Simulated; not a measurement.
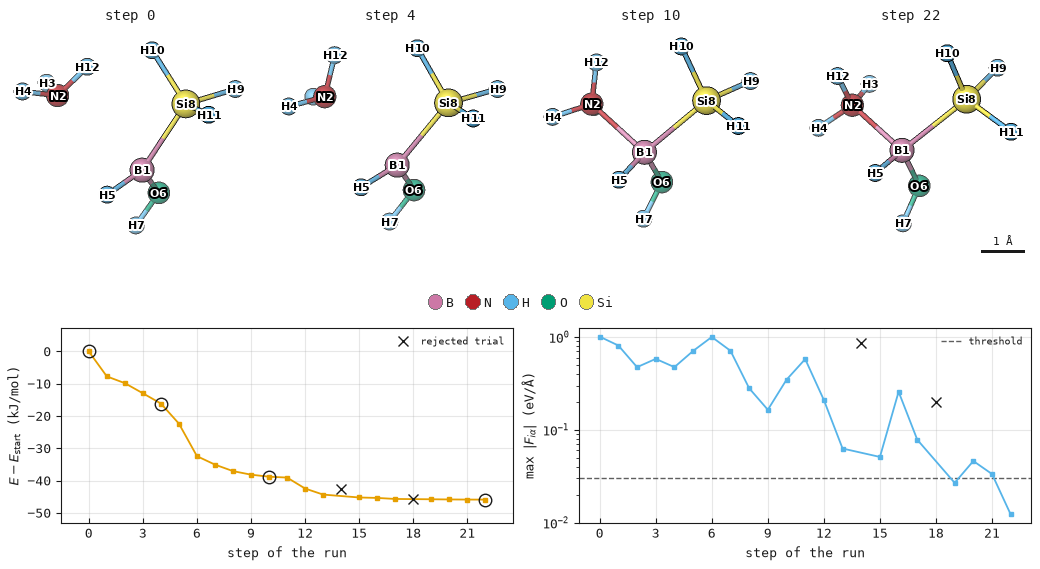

Frames of a relaxation of BSiNH8O, marked on the history of the run. Style: ball-and-stick. Shown at a tilt.

The run was meant to prepare an end point of a later path (reaction) calculation, from a guessed geometry; whether the relaxed structure still is that end point isn't judged here.

The calculation used RKS B3LYP/6-31G*. Settings: no spin polarisation; force threshold 0.03 eV/Å; at most 50 steps.

Q: What happens along the run?

A: Over 20 accepted moves (22 points after the start) the energy falls by 45.9 kJ/mol. The largest force component goes from 1 to 0.012 eV/Å. The line search rejected the trial steps at points 14, 18 of the run, counted from 0. The forces were under the threshold at step 19 (counted from 0), but the run went on from there. The atom that moves furthest after the best rigid fit is H4 (1.34 Å). By element the largest moves are H 1.34 Å, B 0.67 Å, O 0.49 Å, N 0.42 Å, Si 0.11 Å. Near-neighbour distances that change, for instance: B1–N2 2.745 → 1.717 Å, B1–Si8 1.979 → 2.058 Å, B1–O6 1.366 → 1.436 Å, N2–H12 1.037 → 1.022 Å. New bonds form, among them: B1–N2 (2.74 → 1.72 Å). Bond angles that change, for instance: H5–B1–Si8 123.4° → 113.1°, O6–B1–Si8 116.4° → 112.7°, H5–B1–O6 119.6° → 116.8°. From step 0 to 4: H12 moves most (0.41 Å), energy −16.1 kJ/mol. From step 4 to 10: H3 moves most (0.55 Å), energy −22.7 kJ/mol. From step 10 to 22: H4 moves most (0.82 Å), energy −7.09 kJ/mol.

Timing: the B3LYP/6-31G* relaxation behind this (12 atoms in its input) took 92 s (wall time) on one thread of Arm Neoverse V2, with a peak memory of 0.16 GiB. Launch command: `dft run input.yaml --threads 1 --pin off --max-ram 2048MiB --backend cpu --events-out ev --progress --plain --runs-dir out`. The host was shared with other jobs. The program was a development build.
